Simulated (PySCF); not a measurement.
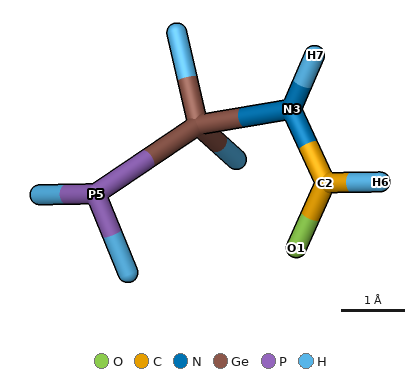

**Figure 1.** The structure (stick view, seen at a tilt; atoms are numbered from 1 in the order of the input). Sticks mark near contacts.

**CH6GeNOP: NMR shielding calculation**

The run: NMR shielding calculation of CH6GeNOP, SMILES O=C[NH][GeH2][PH2]. Method and program: GIAO PBE0/pcSseg-1 NMR shielding, non-relativistic, gas phase (PySCF 2.14.0).

The geometry comes from this level: GFN2-xTB, NEB image 0 of 0 to 8. It belongs to a series of runs on one base structure; here: NEB image 0 of 0 to 8. Figures and captions count atoms from 1; the log counts them from 0 in places.

What the program printed
```
coarse grid: 44144 points
cycle   1  E = -2589.0722031000  dE = -1.540e-02  |g| = 1.154e+00  |ddm| = 3.083e+00
cycle   2  E = -2588.5363346062  dE =  5.359e-01  |g| = 1.953e+00  |ddm| = 2.232e+00
cycle   3  E = -2589.1930144787  dE = -6.567e-01  |g| = 4.817e-01  |ddm| = 1.893e+00
cycle   4  E = -2589.2329541420  dE = -3.994e-02  |g| = 1.105e-01  |ddm| = 3.485e-01
cycle   5  E = -2589.2346462854  dE = -1.692e-03  |g| = 4.222e-02  |ddm| = 8.825e-02
cycle   6  E = -2589.2349851396  dE = -3.389e-04  |g| = 9.161e-03  |ddm| = 3.060e-02
cycle   7  E = -2589.2349991377  dE = -1.400e-05  |g| = 1.862e-03  |ddm| = 8.853e-03
cycle   8  E = -2589.2350001026  dE = -9.649e-07  |g| = 4.571e-04  |ddm| = 2.875e-03
final grid: 90608 points
cycle   9  E = -2589.2349803202  dE =  4.998e-08  |g| = 7.743e-04  |ddm| = 1.675e-03
cycle  10  E = -2589.2349799477  dE =  3.725e-07  |g| = 1.593e-03  |ddm| = 1.839e-03
cycle  11  E = -2589.2349804502  dE = -5.025e-07  |g| = 1.257e-04  |ddm| = 1.136e-03
cycle  12  E = -2589.2349804546  dE = -4.400e-09  |g| = 2.490e-05  |ddm| = 1.608e-04
cycle  13  E = -2589.2349804546  dE = -6.094e-11  |g| = 3.514e-06  |ddm| = 1.486e-05
```

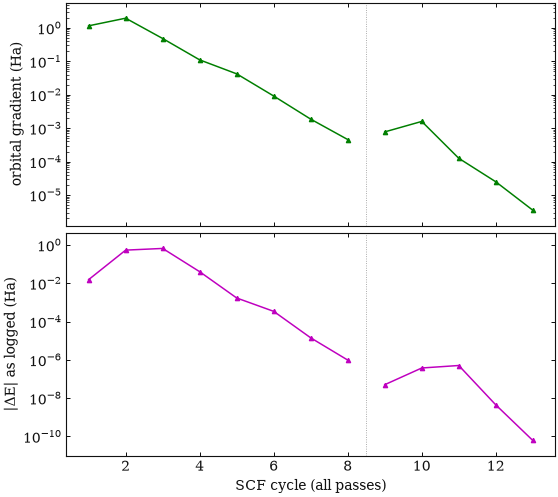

**Figure 2.** Convergence of the self-consistent field: orbital gradient and size of the energy change against the SCF cycle. The dotted line marks the change from a coarse to the final integration grid. The first 8 cycles use a coarse grid, the final grid takes over at cycle 9, and the field converges after 13 cycles in all.

```
converged SCF energy = -2589.2349804546

GIAO shielding tensors (ppm)
atom      isotropic    diamagn.    paramagn.     s11        s22        s33       span
  0 O      -99.561     403.539    -503.100   -359.038   -204.714    265.068    624.106
  1 C       17.187     246.738    -229.551    -65.849     17.483     99.927    165.776
  2 N      136.267     331.914    -195.647     34.032    151.517    223.252    189.221
  3 Ge    1450.420    2757.393   -1306.973   1280.688   1492.767   1577.805    297.117
  4 P      610.367     966.572    -356.205    555.507    624.258    651.336     95.829
  5 H       23.295      27.075      -3.780     19.790     22.056     28.039      8.248
  6 H       27.060      33.845      -6.785     21.926     25.684     33.570     11.644
  7 H       26.049      29.535      -3.486     19.369     20.898     37.881     18.512
  8 H       27.058      29.593      -2.535     20.633     22.171     38.371     17.739
  9 H       29.256      29.238       0.018     22.515     27.683     37.571     15.056
 10 H       30.369      28.860       1.509     24.820     26.858     39.430     14.611
```

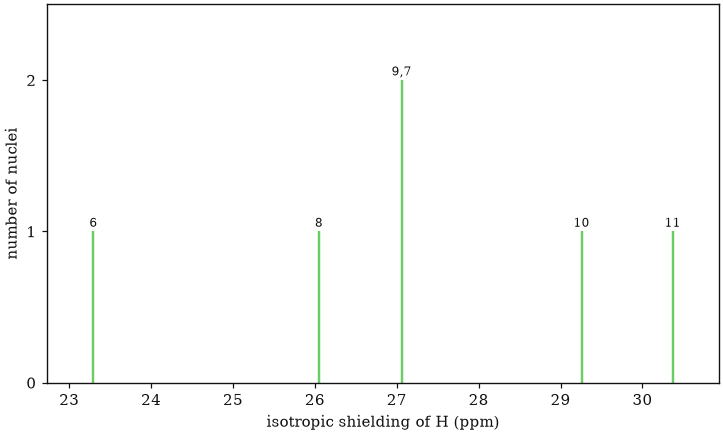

**Figure 3.** Isotropic shieldings of the hydrogen nuclei in this fixed geometry, labelled by atom number; shielding grows to the right, so chemical shift grows to the left. The least shielded is H6 (23.3 ppm), the most shielded H11 (30.4 ppm).

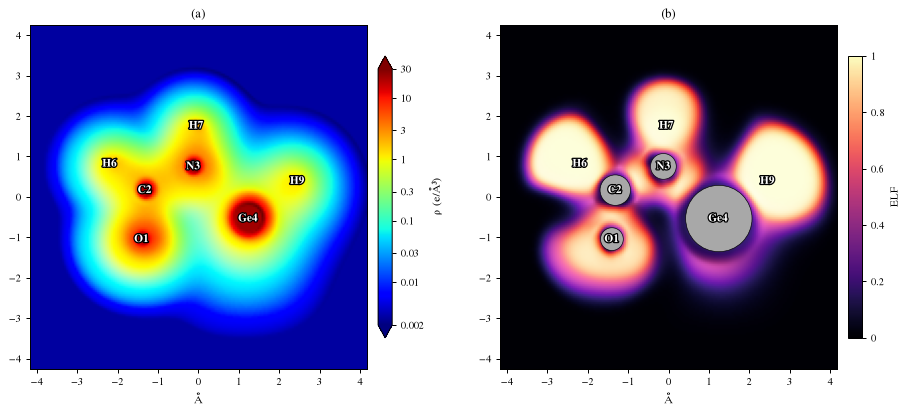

**Figure 4.** (a) total electron density; (b) electron localisation function on the plane of atoms Ge4, N3 and H7. Grey discs, where drawn, cover atomic cores. C–O (1.22 Å): ρ at the midpoint is about 3.2 e/Å³; the ELF peaks at about 0.85 between the atoms (a double or triple bond). C–N (1.33 Å): ρ is about 2.5 e/Å³ halfway; the ELF peaks at about 0.90 between the atoms (a shared electron pair). Ge–N (1.88 Å): ρ is about 0.86 e/Å³ halfway; the ELF peaks at about 0.90 in the valence shell of N, 0.6 Å from its nucleus, and is about 0.50 at the midpoint.

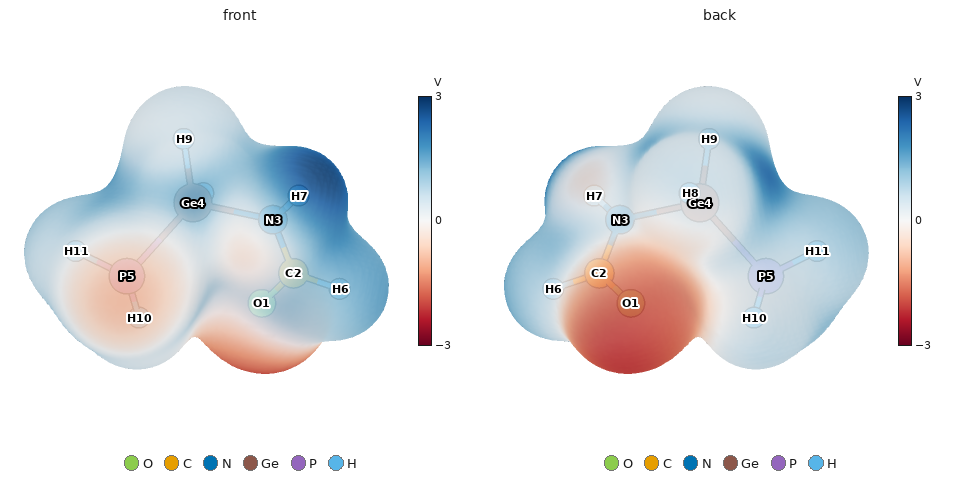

**Figure 5.** The molecular electrostatic potential painted on the density surface at 0.004 e/bohr³, seen face on and from behind; the colour scale runs from red (negative) to blue (positive).

This output came from the following input.

Input
```
{"job": {"kind": "nmr", "xc": "PBE0", "basis": "pcSseg-1", "pop": false}, "charge": 0, "multiplicity": 1}
O      1.069400    -1.015100    -1.065200
C      1.725500    -0.364200    -0.275300
N      1.158700     0.620800     0.413800
Ge    -0.671100     0.753900    -0.010400
P     -1.703200    -1.160600     0.725800
H      2.795800    -0.557400    -0.097800
H      1.698800     1.141000     1.085800
H     -0.668900     1.194800    -1.453800
H     -1.016600     1.982000     0.820400
H     -1.429100    -1.849000    -0.443800
H     -2.953700    -0.743400     0.274600
```

The first line tells a small driver script what to run in PySCF; the rest is the geometry in Å.

Run as:
```bash
OMP_NUM_THREADS=1 python <driver script> task.json out
```

Summary

```json
{"quantity": "outcome", "value": "converged"}
{"quantity": "total energy", "value": "−2589.234980 hartree"}
{"quantity": "HOMO", "value": "−7.58 eV"}
{"quantity": "LUMO", "value": "−0.07 eV"}
{"quantity": "dipole moment", "value": "2.41 D"}
{"quantity": "isotropic shielding, O", "value": "−99.6 ppm"}
{"quantity": "isotropic shielding, C", "value": "17.2 ppm"}
{"quantity": "isotropic shielding, N", "value": "136.3 ppm"}
{"quantity": "isotropic shielding, Ge", "value": "1450.4 ppm"}
{"quantity": "isotropic shielding, P", "value": "610.4 ppm"}
{"quantity": "hardware", "value": "1 CPU thread, shared host"}
{"quantity": "wall time", "value": "56 s"}
{"quantity": "peak memory", "value": "0.68 GiB"}
```

Spin–orbit coupling is left out, which matters for the heavy atoms.

Hardware: one thread of Intel Xeon at 2.5 GHz. The machine was shared with other jobs.
